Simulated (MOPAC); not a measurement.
# C5H10O2 (SMILES CC(C)CC(=O)O) at MNDO

Aim: the adiabatic ionisation energy of C5H10O2 at MNDO, from 2 runs. 

The results are computed with MOPAC 23.2.5.

7 further runs of the same task are left out: 3 that didn't finish, 4 set aside as unsound or not needed.

## (1) The molecule

C5H10O2 has 17 atoms, charge 0, and is taken as a singlet. SMILES: `CC(C)CC(=O)O`. All atoms were displaced at random from a relaxed shape. The run starts from this shape.

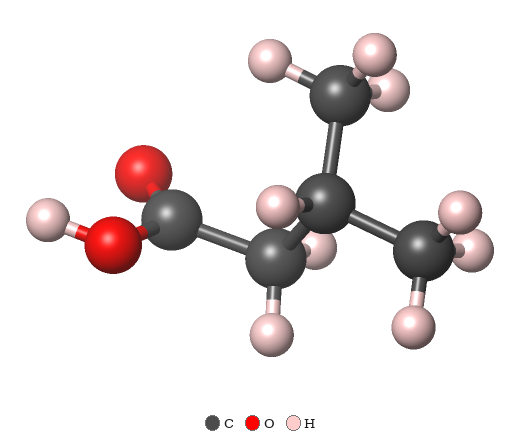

Viewed from a chosen angle; carbon dark grey, oxygen red, hydrogen pink.

## (2) A geometry optimisation at MNDO

job.mop

```
GNORM=0.02 CYCLES=300 DISP MULLIK PRECISE EF MNDO THREADS=1 AUX(PRECISION=6)
MNDO optimise

C     -0.110662    -1.605258    -1.161314
C      0.268924    -0.489120    -0.193709
C      1.161955     0.536343    -0.905262
C     -0.992362     0.190972     0.324738
C     -0.642206     1.200160     1.418076
O     -0.717216     2.391489     1.340805
O     -0.233265     0.571162     2.525457
H     -0.720130    -2.364146    -0.655600
H      0.761941    -2.086787    -1.553262
H     -0.678425    -1.224446    -2.001114
H      0.816573    -0.912235     0.648780
H      1.439531     1.341912    -0.220930
H      0.645515     0.961034    -1.760103
H      2.086370     0.053439    -1.268839
H     -1.483653     0.746998    -0.458399
H     -1.645520    -0.550751     0.737092
H     -0.008491     1.213565     3.206236
```

On the command line:

```sh
$ mopac job.mop
```

job.out:

```text
MOPAC v23.2.5
MNDO CALCULATION RESULTS

 *  MNDO       - The MNDO Hamiltonian to be used
 *  PRECISE    - TIGHTER CRITERIA TO BE USED
 *  EF         - USE EF ROUTINE FOR MINIMUM SEARCH
 *  THREADS=1  - MULTI-THREADING NOT USED
 *  CYCLES=    - DO A MAXIMUM OF 300 STEPS
 *  GNORM      - EXIT WHEN GRADIENT NORM DROPS BELOW 0.020
 *  AUX        - OUTPUT AUXILIARY INFORMATION
 *  DISP       - PRINT DISPERSION AND HYDROGEN BOND ENERGIES
 *  MULLIK     - THE MULLIKEN ANALYSIS TO BE PERFORMED
GNORM=0.02 CYCLES=300 DISP MULLIK PRECISE EF MNDO THREADS=1 AUX(PRECISION=6)
 MNDO optimise

   ATOM   CHEMICAL          X               Y               Z
  NUMBER   SYMBOL      (ANGSTROMS)     (ANGSTROMS)     (ANGSTROMS)

     1       C         -0.11066200  *  -1.60525800  *  -1.16131400  *
     2       C          0.26892400  *  -0.48912000  *  -0.19370900  *
     3       C          1.16195500  *   0.53634300  *  -0.90526200  *
     4       C         -0.99236200  *   0.19097200  *   0.32473800  *
     5       C         -0.64220600  *   1.20016000  *   1.41807600  *
     6       O         -0.71721600  *   2.39148900  *   1.34080500  *
     7       O         -0.23326500  *   0.57116200  *   2.52545700  *
     8       H         -0.72013000  *  -2.36414600  *  -0.65560000  *
     9       H          0.76194100  *  -2.08678700  *  -1.55326200  *
    10       H         -0.67842500  *  -1.22444600  *  -2.00111400  *
    11       H          0.81657300  *  -0.91223500  *   0.64878000  *
    12       H          1.43953100  *   1.34191200  *  -0.22093000  *
    13       H          0.64551500  *   0.96103400  *  -1.76010300  *
    14       H          2.08637000  *   0.05343900  *  -1.26883900  *
    15       H         -1.48365300  *   0.74699800  *  -0.45839900  *
    16       H         -1.64552000  *  -0.55075100  *   0.73709200  *
    17       H         -0.00849100  *   1.21356500  *   3.20623600  *

          CARTESIAN COORDINATES

    NO.       ATOM           X           Y           Z

     1         C         -0.1107     -1.6053     -1.1613
     2         C          0.2689     -0.4891     -0.1937
     3         C          1.1620      0.5363     -0.9053
     4         C         -0.9924      0.1910      0.3247
     5         C         -0.6422      1.2002      1.4181
     6         O         -0.7172      2.3915      1.3408
     7         O         -0.2333      0.5712      2.5255
     8         H         -0.7201     -2.3641     -0.6556
     9         H          0.7619     -2.0868     -1.5533
    10         H         -0.6784     -1.2244     -2.0011
    11         H          0.8166     -0.9122      0.6488
    12         H          1.4395      1.3419     -0.2209
    13         H          0.6455      0.9610     -1.7601
    14         H          2.0864      0.0534     -1.2688
    15         H         -1.4837      0.7470     -0.4584
    16         H         -1.6455     -0.5508      0.7371
    17         H         -0.0085      1.2136      3.2062

           Empirical Formula: C5 H10 O2  =    17 atoms

      MOLECULAR POINT GROUP   :   C1

      RHF CALCULATION, NO. OF DOUBLY OCCUPIED LEVELS = 21

          Geometry optimization using EF

          DIAGONAL MATRIX USED AS START HESSIAN

 CYCLE:     1 TIME:   0.004 TIME LEFT:  2.00D  GRAD.:   177.382 HEAT: -100.1156
 CYCLE:     2 TIME:   0.012 TIME LEFT:  2.00D  GRAD.:    91.833 HEAT: -104.1397
 CYCLE:     3 TIME:   0.000 TIME LEFT:  2.00D  GRAD.:    61.245 HEAT: -106.2872
 CYCLE:     4 TIME:   0.008 TIME LEFT:  2.00D  GRAD.:    76.182 HEAT: -107.3926
 CYCLE:     5 TIME:   0.004 TIME LEFT:  2.00D  GRAD.:    59.993 HEAT: -108.3984
 CYCLE:     6 TIME:   0.000 TIME LEFT:  2.00D  GRAD.:    74.688 HEAT: -108.4350
 CYCLE:     7 TIME:   0.008 TIME LEFT:  2.00D  GRAD.:    56.434 HEAT: -109.3287
 CYCLE:     8 TIME:   0.008 TIME LEFT:  2.00D  GRAD.:    28.128 HEAT: -110.0980
 CYCLE:     9 TIME:   0.004 TIME LEFT:  2.00D  GRAD.:    21.379 HEAT: -110.2954
 CYCLE:    10 TIME:   0.004 TIME LEFT:  2.00D  GRAD.:    20.250 HEAT: -110.4575
 CYCLE:    11 TIME:   0.004 TIME LEFT:  2.00D  GRAD.:    22.595 HEAT: -110.6214
 CYCLE:    12 TIME:   0.004 TIME LEFT:  2.00D  GRAD.:    33.109 HEAT: -110.6270
 CYCLE:    13 TIME:   0.004 TIME LEFT:  2.00D  GRAD.:    14.950 HEAT: -110.9617
 CYCLE:    14 TIME:   0.004 TIME LEFT:  2.00D  GRAD.:    15.256 HEAT: -110.9991
 CYCLE:    15 TIME:   0.008 TIME LEFT:  2.00D  GRAD.:    14.728 HEAT: -111.0398
 CYCLE:    16 TIME:   0.004 TIME LEFT:  2.00D  GRAD.:    14.442 HEAT: -111.0729
 CYCLE:    17 TIME:   0.004 TIME LEFT:  2.00D  GRAD.:     9.566 HEAT: -111.1307
 CYCLE:    18 TIME:   0.004 TIME LEFT:  2.00D  GRAD.:    12.007 HEAT: -111.1599
 CYCLE:    19 TIME:   0.004 TIME LEFT:  2.00D  GRAD.:    13.173 HEAT: -111.1947
 CYCLE:    20 TIME:   0.000 TIME LEFT:  2.00D  GRAD.:    10.225 HEAT: -111.2399
 CYCLE:    21 TIME:   0.004 TIME LEFT:  2.00D  GRAD.:     7.595 HEAT: -111.2761
 CYCLE:    22 TIME:   0.004 TIME LEFT:  2.00D  GRAD.:     9.183 HEAT: -111.2938
 CYCLE:    23 TIME:   0.004 TIME LEFT:  2.00D  GRAD.:     5.192 HEAT: -111.3256
 CYCLE:    24 TIME:   0.004 TIME LEFT:  2.00D  GRAD.:     5.400 HEAT: -111.3495
 CYCLE:    25 TIME:   0.004 TIME LEFT:  2.00D  GRAD.:     5.131 HEAT: -111.3814
 CYCLE:    26 TIME:   0.004 TIME LEFT:  2.00D  GRAD.:     3.892 HEAT: -111.4075
 CYCLE:    27 TIME:   0.004 TIME LEFT:  2.00D  GRAD.:     3.156 HEAT: -111.4177
 CYCLE:    28 TIME:   0.004 TIME LEFT:  2.00D  GRAD.:     2.230 HEAT: -111.4260
 CYCLE:    29 TIME:   0.004 TIME LEFT:  2.00D  GRAD.:     2.445 HEAT: -111.4373
 CYCLE:    30 TIME:   0.004 TIME LEFT:  2.00D  GRAD.:     3.099 HEAT: -111.4463
 CYCLE:    31 TIME:   0.000 TIME LEFT:  2.00D  GRAD.:     2.220 HEAT: -111.4554
 CYCLE:    32 TIME:   0.004 TIME LEFT:  2.00D  GRAD.:     1.843 HEAT: -111.4633
 CYCLE:    33 TIME:   0.004 TIME LEFT:  2.00D  GRAD.:     1.344 HEAT: -111.4677
 CYCLE:    34 TIME:   0.004 TIME LEFT:  2.00D  GRAD.:     0.987 HEAT: -111.4715
 CYCLE:    35 TIME:   0.004 TIME LEFT:  2.00D  GRAD.:     0.668 HEAT: -111.4734
 CYCLE:    36 TIME:   0.004 TIME LEFT:  2.00D  GRAD.:     0.604 HEAT: -111.4743
 CYCLE:    37 TIME:   0.004 TIME LEFT:  2.00D  GRAD.:     0.628 HEAT: -111.4751
 CYCLE:    38 TIME:   0.004 TIME LEFT:  2.00D  GRAD.:     0.661 HEAT: -111.4759
 CYCLE:    39 TIME:   0.004 TIME LEFT:  2.00D  GRAD.:     0.740 HEAT: -111.4770
 CYCLE:    40 TIME:   0.000 TIME LEFT:  2.00D  GRAD.:     0.882 HEAT: -111.4785
 CYCLE:    41 TIME:   0.004 TIME LEFT:  2.00D  GRAD.:     1.056 HEAT: -111.4807
 CYCLE:    42 TIME:   0.004 TIME LEFT:  2.00D  GRAD.:     1.325 HEAT: -111.4842
 CYCLE:    43 TIME:   0.004 TIME LEFT:  2.00D  GRAD.:     1.181 HEAT: -111.4869
 CYCLE:    44 TIME:   0.004 TIME LEFT:  2.00D  GRAD.:     1.137 HEAT: -111.4918
 CYCLE:    45 TIME:   0.004 TIME LEFT:  2.00D  GRAD.:     0.721 HEAT: -111.4932
 CYCLE:    46 TIME:   0.004 TIME LEFT:  2.00D  GRAD.:     0.595 HEAT: -111.4946
 CYCLE:    47 TIME:   0.004 TIME LEFT:  2.00D  GRAD.:     0.408 HEAT: -111.4951
 CYCLE:    48 TIME:   0.004 TIME LEFT:  2.00D  GRAD.:     0.298 HEAT: -111.4954
 CYCLE:    49 TIME:   0.004 TIME LEFT:  2.00D  GRAD.:     0.280 HEAT: -111.4956
 CYCLE:    50 TIME:   0.004 TIME LEFT:  2.00D  GRAD.:     0.282 HEAT: -111.4958
 CYCLE:    51 TIME:   0.000 TIME LEFT:  2.00D  GRAD.:     0.329 HEAT: -111.4960
 CYCLE:    52 TIME:   0.004 TIME LEFT:  2.00D  GRAD.:     0.288 HEAT: -111.4962
 CYCLE:    53 TIME:   0.004 TIME LEFT:  2.00D  GRAD.:     0.368 HEAT: -111.4966
 CYCLE:    54 TIME:   0.004 TIME LEFT:  2.00D  GRAD.:     0.308 HEAT: -111.4967
 CYCLE:    55 TIME:   0.004 TIME LEFT:  2.00D  GRAD.:     0.312 HEAT: -111.4971
 CYCLE:    56 TIME:   0.000 TIME LEFT:  2.00D  GRAD.:     0.248 HEAT: -111.4973
 CYCLE:    57 TIME:   0.004 TIME LEFT:  2.00D  GRAD.:     0.401 HEAT: -111.4973
 CYCLE:    58 TIME:   0.004 TIME LEFT:  2.00D  GRAD.:     0.259 HEAT: -111.4977
 CYCLE:    59 TIME:   0.000 TIME LEFT:  2.00D  GRAD.:     0.245 HEAT: -111.4978
 CYCLE:    60 TIME:   0.004 TIME LEFT:  2.00D  GRAD.:     0.266 HEAT: -111.4980
 CYCLE:    61 TIME:   0.004 TIME LEFT:  2.00D  GRAD.:     0.328 HEAT: -111.4985
 CYCLE:    62 TIME:   0.004 TIME LEFT:  2.00D  GRAD.:     0.348 HEAT: -111.4989
 CYCLE:    63 TIME:   0.000 TIME LEFT:  2.00D  GRAD.:     0.226 HEAT: -111.4992
 CYCLE:    64 TIME:   0.004 TIME LEFT:  2.00D  GRAD.:     0.145 HEAT: -111.4993
 CYCLE:    65 TIME:   0.000 TIME LEFT:  2.00D  GRAD.:     0.119 HEAT: -111.4993
 CYCLE:    66 TIME:   0.004 TIME LEFT:  2.00D  GRAD.:     0.125 HEAT: -111.4994
 CYCLE:    67 TIME:   0.000 TIME LEFT:  2.00D  GRAD.:     0.121 HEAT: -111.4994
 CYCLE:    68 TIME:   0.004 TIME LEFT:  2.00D  GRAD.:     0.095 HEAT: -111.4994
 CYCLE:    69 TIME:   0.004 TIME LEFT:  2.00D  GRAD.:     0.077 HEAT: -111.4995
 CYCLE:    70 TIME:   0.000 TIME LEFT:  2.00D  GRAD.:     0.173 HEAT: -111.4994
 CYCLE:    71 TIME:   0.004 TIME LEFT:  2.00D  GRAD.:     0.058 HEAT: -111.4995
 CYCLE:    72 TIME:   0.000 TIME LEFT:  2.00D  GRAD.:     0.038 HEAT: -111.4995
 CYCLE:    73 TIME:   0.004 TIME LEFT:  2.00D  GRAD.:     0.057 HEAT: -111.4995
 CYCLE:    74 TIME:   0.000 TIME LEFT:  2.00D  GRAD.:     0.063 HEAT: -111.4995
 CYCLE:    75 TIME:   0.000 TIME LEFT:  2.00D  GRAD.:     0.051 HEAT: -111.4995
 CYCLE:    76 TIME:   0.004 TIME LEFT:  2.00D  GRAD.:     0.083 HEAT: -111.4995
 CYCLE:    77 TIME:   0.004 TIME LEFT:  2.00D  GRAD.:     0.139 HEAT: -111.4995
 CYCLE:    78 TIME:   0.000 TIME LEFT:  2.00D  GRAD.:     0.221 HEAT: -111.4996
 CYCLE:    79 TIME:   0.004 TIME LEFT:  2.00D  GRAD.:     0.443 HEAT: -111.4996
 CYCLE:    80 TIME:   0.004 TIME LEFT:  2.00D  GRAD.:     0.211 HEAT: -111.4996
 CYCLE:    81 TIME:   0.000 TIME LEFT:  2.00D  GRAD.:     0.175 HEAT: -111.4999
 CYCLE:    82 TIME:   0.004 TIME LEFT:  2.00D  GRAD.:     0.126 HEAT: -111.5000
 CYCLE:    83 TIME:   0.000 TIME LEFT:  2.00D  GRAD.:     2.194 HEAT: -111.4967
 CYCLE:    84 TIME:   0.004 TIME LEFT:  2.00D  GRAD.:     0.087 HEAT: -111.5001
 CYCLE:    85 TIME:   0.004 TIME LEFT:  2.00D  GRAD.:     0.056 HEAT: -111.5001
 CYCLE:    86 TIME:   0.000 TIME LEFT:  2.00D  GRAD.:     0.074 HEAT: -111.5001
 CYCLE:    87 TIME:   0.004 TIME LEFT:  2.00D  GRAD.:     0.144 HEAT: -111.5001
 CYCLE:    88 TIME:   0.000 TIME LEFT:  2.00D  GRAD.:     0.056 HEAT: -111.5001
 CYCLE:    89 TIME:   0.004 TIME LEFT:  2.00D  GRAD.:     0.062 HEAT: -111.5001
 CYCLE:    90 TIME:   0.000 TIME LEFT:  2.00D  GRAD.:     0.065 HEAT: -111.5001
 CYCLE:    91 TIME:   0.004 TIME LEFT:  2.00D  GRAD.:     0.059 HEAT: -111.5001
 CYCLE:    92 TIME:   0.000 TIME LEFT:  2.00D  GRAD.:     0.029 HEAT: -111.5001
 CYCLE:    93 TIME:   0.000 TIME LEFT:  2.00D  GRAD.:     2.613 HEAT: -111.4985
 CYCLE:    94 TIME:   0.004 TIME LEFT:  2.00D  GRAD.:     0.996 HEAT: -111.4962
 CYCLE:    95 TIME:   0.004 TIME LEFT:  2.00D  GRAD.:     5.115 HEAT: -111.4930
 CYCLE:    96 TIME:   0.000 TIME LEFT:  2.00D  GRAD.:     0.994 HEAT: -111.4998
 CYCLE:    97 TIME:   0.004 TIME LEFT:  2.00D  GRAD.:     0.099 HEAT: -111.5001
 CYCLE:    98 TIME:   0.000 TIME LEFT:  2.00D  GRAD.:     0.049 HEAT: -111.5001
 CYCLE:    99 TIME:   0.004 TIME LEFT:  2.00D  GRAD.:     0.034 HEAT: -111.5001
 CYCLE:   100 TIME:   0.000 TIME LEFT:  2.00D  GRAD.:     0.042 HEAT: -111.5001
 CYCLE:   101 TIME:   0.004 TIME LEFT:  2.00D  GRAD.:     0.050 HEAT: -111.5001
 CYCLE:   102 TIME:   0.000 TIME LEFT:  2.00D  GRAD.:     0.071 HEAT: -111.5001
 CYCLE:   103 TIME:   0.000 TIME LEFT:  2.00D  GRAD.:     0.051 HEAT: -111.5002
 CYCLE:   104 TIME:   0.004 TIME LEFT:  2.00D  GRAD.:     0.045 HEAT: -111.5002
 CYCLE:   105 TIME:   0.000 TIME LEFT:  2.00D  GRAD.:     1.053 HEAT: -111.4996
 CYCLE:   106 TIME:   0.004 TIME LEFT:  2.00D  GRAD.:     0.147 HEAT: -111.4999
 CYCLE:   107 TIME:   0.004 TIME LEFT:  2.00D  GRAD.:     0.849 HEAT: -111.4996
 CYCLE:   108 TIME:   0.000 TIME LEFT:  2.00D  GRAD.:     0.082 HEAT: -111.5002
 CYCLE:   109 TIME:   0.004 TIME LEFT:  2.00D  GRAD.:     0.014 HEAT: -111.5002

     GRADIENT =  0.01372 IS LESS THAN CUTOFF =  0.02000

 -------------------------------------------------------------------------------
 GNORM=0.02 CYCLES=300 DISP MULLIK PRECISE EF MNDO THREADS=1 AUX(PRECISION=6)
 MNDO optimise

     GEOMETRY OPTIMISED USING EIGENVECTOR FOLLOWING (EF).
     SCF FIELD WAS ACHIEVED

                              MNDO CALCULATION

          FINAL HEAT OF FORMATION =       -111.50020 KCAL/MOL =    -466.51682 KJ/MOL

          TOTAL ENERGY            =     -32906.23438 KCAL/MOL = ELECTRONIC ENERGY + CORE-CORE REPULSION
          ENERGY OF ATOMS         =      32794.73419 KCAL/MOL
                              SUM =       -111.50020 KCAL/MOL
          DISPERSION ENERGY       =          0.00000 KCAL/MOL
                              SUM =       -111.50020 KCAL/MOL = FINAL HEAT OF FORMATION

          TOTAL ENERGY            =      -1426.94938 EV
          ELECTRONIC ENERGY       =      -5622.51168 EV
          CORE-CORE REPULSION     =       4195.56230 EV
          COSMO AREA              =        148.36 SQUARE ANGSTROMS
          COSMO VOLUME            =        142.35 CUBIC ANGSTROMS

          GRADIENT NORM           =          0.01372          =       0.00333 PER ATOM
          IONIZATION POTENTIAL    =         11.468222 EV
          HOMO LUMO ENERGIES (EV) =        -11.468  0.891
          NO. OF FILLED LEVELS    =         21
          MOLECULAR WEIGHT        =        102.1328         POINT GROUP:  C1

          MOLECULAR DIMENSIONS (Angstroms)

            Atom       Atom       Distance
            H    17    H     9     6.10899
            H    12    H     8     3.90632
            H    11    H    15     3.05267

          SCF CALCULATIONS        =        115

          WALL-CLOCK TIME         =      0.340 SECONDS
          COMPUTATION TIME        =      0.311 SECONDS

   ATOM   CHEMICAL          X               Y               Z
  NUMBER   SYMBOL      (ANGSTROMS)     (ANGSTROMS)     (ANGSTROMS)

     1       C         -0.12023099  *  -1.64820464  *  -1.19588171  *
     2       C          0.29482724  *  -0.47551835  *  -0.28030866  *
     3       C          1.22579730  *   0.51365373  *  -1.01135003  *
     4       C         -0.95287027  *   0.20001281  *   0.35152935  *
     5       C         -0.66337357  *   1.19955416  *   1.47605997  *
     6       O         -0.74560591  *   2.42554717  *   1.40201550  *
     7       O         -0.32080208  *   0.64507470  *   2.66785771  *
     8       H         -0.71449696  *  -2.40088826  *  -0.63861294  *
     9       H          0.77229676  *  -2.17170929  *  -1.59519782  *
    10       H         -0.72735047  *  -1.31123038  *  -2.06010842  *
    11       H          0.89361045  *  -0.92775019  *   0.55094267  *
    12       H          1.64482869  *   1.26635265  *  -0.31376675  *
    13       H          0.70384691  *   1.05800725  *  -1.82370760  *
    14       H          2.08803674  *  -0.01820716  *  -1.46360885  *
    15       H         -1.53715834  *   0.72875597  *  -0.43595543  *
    16       H         -1.63096510  *  -0.58390272  *   0.76150431  *
    17       H         -0.15709160  *   1.25948385  *   3.37299292  *

                             CARTESIAN COORDINATES

   1    C       -0.120230994    -1.648204640    -1.195881706
   2    C        0.294827245    -0.475518350    -0.280308656
   3    C        1.225797301     0.513653729    -1.011350030
   4    C       -0.952870274     0.200012812     0.351529350
   5    C       -0.663373566     1.199554158     1.476059973
   6    O       -0.745605910     2.425547170     1.402015498
   7    O       -0.320802077     0.645074702     2.667857713
   8    H       -0.714496965    -2.400888264    -0.638612936
   9    H        0.772296763    -2.171709295    -1.595197815
  10    H       -0.727350468    -1.311230379    -2.060108420
  11    H        0.893610449    -0.927750187     0.550942665
  12    H        1.644828689     1.266352653    -0.313766747
  13    H        0.703846910     1.058007251    -1.823707598
  14    H        2.088036736    -0.018207162    -1.463608850
  15    H       -1.537158343     0.728755970    -0.435955432
  16    H       -1.630965096    -0.583902715     0.761504306
  17    H       -0.157091602     1.259483851     3.372992918

           Empirical Formula: C5 H10 O2  =    17 atoms

      MOLECULAR POINT GROUP   :   C1

                  EIGENVALUES
 -45.15607 -39.51639 -39.01436 -30.77723 -29.51894 -23.15404 -21.51502 -18.44602
 -16.87909 -16.14076 -15.75517 -14.84792 -14.62185 -14.28718 -13.96245 -13.67598
 -12.89938 -12.74456 -12.49738 -12.13908 -11.46822   0.89067   2.72449   2.97316
   3.28342   3.56123   3.68308   3.99137   4.13171   4.27274   4.37226   4.51022
   4.99450   5.12375   5.46831   5.55974   5.91143   7.40802

              NET ATOMIC CHARGES AND DIPOLE CONTRIBUTIONS

  ATOM NO.   TYPE          CHARGE      No. of ELECS.   s-Pop       p-Pop
    1          C           0.038711        3.9613     1.22225     2.73904
    2          C          -0.066071        4.0661     1.22184     2.84423
    3          C           0.035767        3.9642     1.22178     2.74245
    4          C           0.028421        3.9716     1.21513     2.75645
    5          C           0.333310        3.6667     1.23545     2.43124
    6          O          -0.365824        6.3658     1.89012     4.47571
    7          O          -0.304365        6.3044     1.80646     4.49790
    8          H          -0.003554        1.0036     1.00355
    9          H          -0.000627        1.0006     1.00063
   10          H          -0.002224        1.0022     1.00222
   11          H           0.026040        0.9740     0.97396
   12          H          -0.000487        1.0005     1.00049
   13          H           0.001694        0.9983     0.99831
   14          H          -0.001565        1.0016     1.00156
   15          H           0.033751        0.9662     0.96625
   16          H           0.031161        0.9688     0.96884
   17          H           0.215861        0.7841     0.78414
 DIPOLE           X         Y         Z       TOTAL
 POINT-CHG.     0.141    -2.037    -0.616     2.132
 HYBRID         0.061     0.300     0.476     0.566
 SUM            0.203    -1.737    -0.140     1.754

          ATOMIC ORBITAL ELECTRON POPULATIONS

     Atom    s        px        py        pz
    1  C   1.22225   0.92119   0.90565   0.91219
    2  C   1.22184   0.93089   0.95485   0.95849
    3  C   1.22178   0.91245   0.91127   0.91873
    4  C   1.21513   0.94727   0.91303   0.89614
    5  C   1.23545   0.73994   0.86259   0.82871
    6  O   1.89012   1.43487   1.17915   1.86170
    7  O   1.80646   1.82533   1.48957   1.18300
    8  H   1.00355
    9  H   1.00063
   10  H   1.00222
   11  H   0.97396
   12  H   1.00049
   13  H   0.99831
   14  H   1.00156
   15  H   0.96625
   16  H   0.96884
   17  H   0.78414

           MULLIKEN POPULATION ANALYSIS

        MULLIKEN POPULATIONS AND CHARGES

      NO.  ATOM   POPULATION      CHARGE
        1    C     4.039264     -0.039264
        2    C     4.111038     -0.111038
        3    C     4.042924     -0.042924
        4    C     4.033827     -0.033827
        5    C     3.601060      0.398940
        6    O     6.407875     -0.407875
        7    O     6.386157     -0.386157
        8    H     0.975584      0.024416
        9    H     0.972243      0.027757
       10    H     0.974223      0.025777
       11    H     0.940526      0.059474
       12    H     0.971785      0.028215
       13    H     0.969514      0.030486
       14    H     0.973407      0.026593
       15    H     0.930957      0.069043
       16    H     0.934536      0.065464
       17    H     0.735082      0.264918

          Chemical-Potential Equalization

          Energy                    =                  NaN   kcal/mol
          Pot(1)                    =                  NaN   eV
          Dipole correction(1)      =                  NaN   au

 *                    *
 * JOB ENDED NORMALLY *
 *                    *

 TOTAL JOB TIME:             0.34 SECONDS

 == MOPAC DONE ==
```

Wall time 0.36 s (1 thread of Intel Xeon 6975P-C (Granite Rapids), shared host).

Step by step:

| step | energy from the first frame kept (eV) | largest force (eV/Å) |
| --- | --- | --- |
| 0 | 0.0000 | 4.2533 |
| 5 | -0.3608 | 1.9873 |
| 10 | -0.4556 | 0.6198 |
| 15 | -0.4752 | 0.3495 |
| 20 | -0.4840 | 0.1873 |
| 25 | -0.4897 | 0.0705 |
| 30 | -0.4917 | 0.0439 |
| 35 | -0.4926 | 0.0115 |
| 40 | -0.4928 | 0.0223 |
| 45 | -0.4934 | 0.0135 |
| 50 | -0.4935 | 0.0069 |
| 55 | -0.4936 | 0.0056 |
| 60 | -0.4936 | 0.0060 |
| 65 | -0.4936 | 0.0025 |
| 70 | -0.4937 | 0.0010 |
| 75 | -0.4937 | 0.0014 |
| 80 | -0.4937 | 0.0032 |
| 85 | -0.4937 | 0.0018 |
| 90 | -0.4937 | 0.0011 |
| 95 | -0.4937 | 0.0231 |
| 100 | -0.4937 | 0.0012 |
| 105 | -0.4937 | 0.0028 |
| 108 | -0.4937 | 0.0002 |

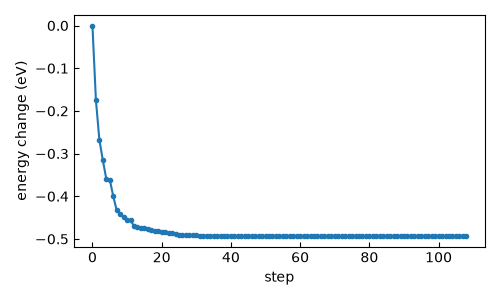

Energy along the run.

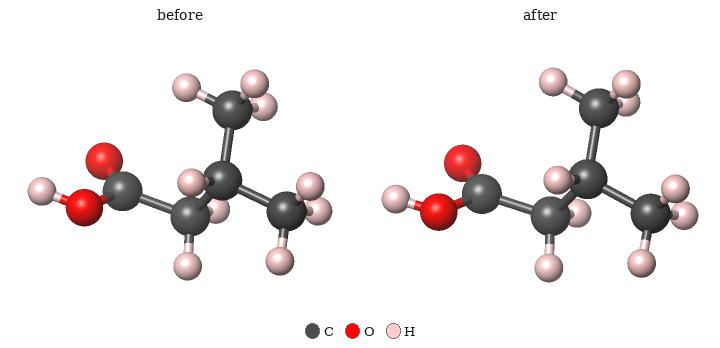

Before and after, at one scale.

After the run. Bond lengths: C1–C2 1.545 Å, C2–C3 1.543 Å, C2–C4 1.553 Å, C4–C5 1.532 Å, C5–O6 1.231 Å, C5–O7 1.358 Å, C1–H8 1.109 Å, C1–H9 1.109 Å, C1–H10 1.109 Å, C2–H11 1.120 Å, C3–H12 1.108 Å, C3–H13 1.108 Å, C3–H14 1.109 Å, C4–H15 1.114 Å, C4–H16 1.115 Å, O7–H17 0.949 Å. Some angles: C1–C2–C3 111.6°, C1–C2–C4 110.8°, C3–C2–C4 113.5°, C2–C4–C5 115.5°, C4–C5–O6 126.4°, C4–C5–O7 115.2°, O6–C5–O7 118.4°, C1–C2–H11 106.1°, C3–C2–H11 106.7°, C4–C2–H11 107.7°.

(Part 1 of 2 ends here.)
